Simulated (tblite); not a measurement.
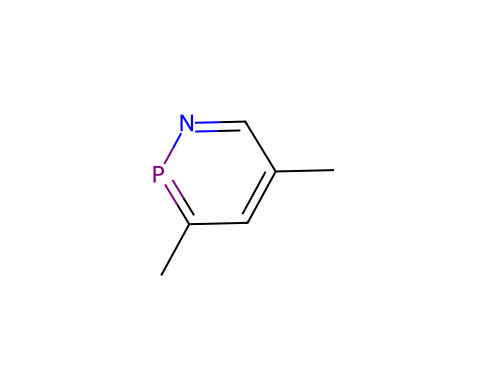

Simulated data, not a measurement (program: tblite).

Skeletal drawing of a molecule.

Q: Give its SMILES.

A: Cc1cnpc(C)c1

Q: Give the formula, hydrogens included.

A: C6H8NP.

Q: An optimisation with GFN2-xTB gave a structure of which point group?

A: C1.

Time and hardware: the GFN2-xTB harmonic vibrations run behind this (16 atoms in its input) took 0.42 s (wall time) on one thread of Arm Neoverse V2, with a peak memory of 0.18 GiB. The host was shared with other jobs, which can slow a run.
